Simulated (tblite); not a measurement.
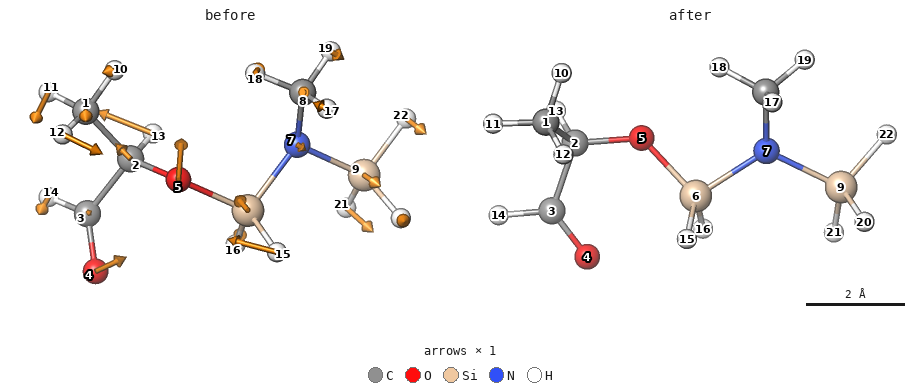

The structure of C$_{4}$H$_{13}$NO$_{2}$Si$_{2}$ before (left) and after (right) a relaxation, at one scale. The orange arrows give the displacements, at their true length.

Style: ball-and-stick. Shown at a tilt.

The calculation used GFN2-xTB geometry optimisation, gas phase in tblite. 

> What changed between the two?

The energy falls by 0.656 eV in 258 geometry steps. The atom that moves furthest after the best rigid fit is O5 (1.43 Å). Largest moves by element: O 1.43 Å, H 1.27 Å, Si 0.68 Å, C 0.52 Å, N 0.26 Å. Some distances before and after: O4–Si6 3.451 → 2.599 Å, C2–C3 1.551 → 1.504 Å, Si6–H16 1.493 → 1.455 Å, C2–O5 1.407 → 1.376 Å. Bond angles that change, for instance: Si6–N7–Si9 104.9° → 120.0°, C2–O5–Si6 120.3° → 128.7°, N7–Si6–H16 109.8° → 104.9°. Among other motions, groups turn about O5–Si6 by about 100°, C2–O5 by about 95°. The run took 4.3 s on 1 thread of Arm Neoverse N1 (shared host).
